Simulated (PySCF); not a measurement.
```xyz
11
charge 0, multiplicity 1
Si   -0.5862    0.8778   -1.2345
H    -0.0736   -0.6123   -0.8605
H    -0.8796    0.4721   -2.6566
H     0.5128    1.8006   -1.4826
H    -1.9486    1.1266   -0.7827
H     0.4173   -0.0054    1.4704
F    -0.1553    1.2148    0.6038
H     0.3392   -1.0244    0.2166
N     0.6545   -1.0224    1.3392
H     1.6435   -1.2022    1.4730
H     0.0760   -1.6252    1.9138
```

Geometry: start.

What structure does this define?

It has 11 atoms: 1 fluorine, 8 hydrogen, 1 nitrogen and 1 silicon (FH8NSi). Judged by distances it falls into 2 fragments: FH4Si, NH4.

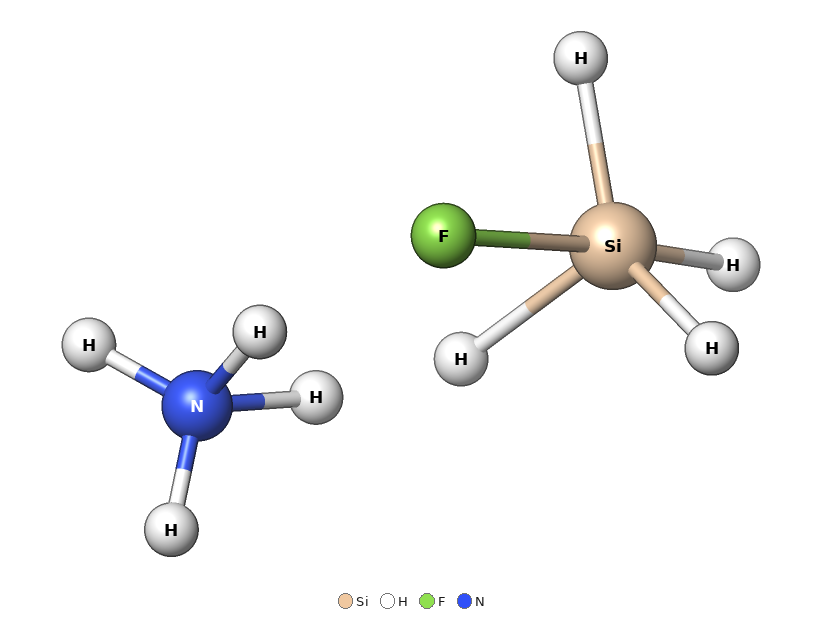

Simulated data, not a measurement (program: PySCF).

A run of the PBE0-D4/def2-SVP calculation behind this (11 atoms in its input) took 2 min (wall time) on 4 threads of Arm Neoverse V1. The host was shared with other jobs.
